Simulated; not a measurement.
```xyz
10

C    -0.8178   -0.8361    0.2116
C     0.2881    0.1988    0.2386
O     1.4961   -0.4469   -0.0862
C     0.0072    1.2984   -0.7001
N    -0.1895    2.1677   -1.4261
H    -1.7751   -0.3821    0.4696
H    -0.8898   -1.2797   -0.7817
H    -0.5855   -1.6190    0.9339
H     0.3411    0.6487    1.2401
H     2.2083    0.1992   -0.0967
```

Geometry: PBE0-D4/def2-TZVP.

Theory: RKS PBE0-D4/def2-TZVPP.

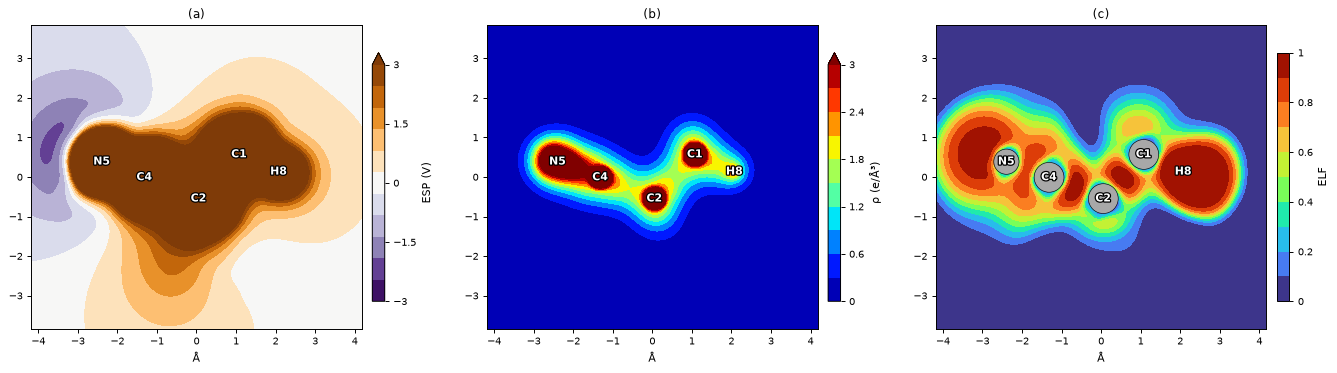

C3H5NO. (a) molecular electrostatic potential; (b) electron density; (c) electron localisation function on the plane of atoms C1, C2 and C4. Grey discs cover the atomic cores in the ELF map.

Q: Read the bonding off the picture.

A:
- The section cuts through C, N and H sites.
- C–N (1.15 Å): ρ at the midpoint is about 3.7 e/Å³; the ELF peaks at about 0.85 between the atoms; a multiple bond.
- C–C (1.47 Å): the density is about 1.8 e/Å³ at the midpoint; the ELF peaks at about 0.95 between the atoms; a covalent bond.
- C–C (1.51 Å): ρ is about 1.7 e/Å³ halfway; the ELF peaks at about 0.95 between the atoms (localised, covalent bonding).
- C–H (1.09 Å): ρ is about 2 e/Å³ halfway; the ELF climbs to about 1 towards the hydrogen, as it does in any bond to H; a covalent bond by its length.
- The ELF also peaks beside N5, away from the bonds: lone-pair regions.
- Outside the dense part of the molecule the potential is most negative (−2.1 V) near N5.

Time and hardware: the PBE0-D4/def2-TZVPP single point behind this (10 atoms in its input) took 3.4 s (wall time) on 2 threads of Arm Neoverse V1. Launch command: `dft run in.yaml --threads 2 --pin off --events-out ev --progress --plain --max-ram 4352MiB`. The host was shared with other jobs. The program was a development build.
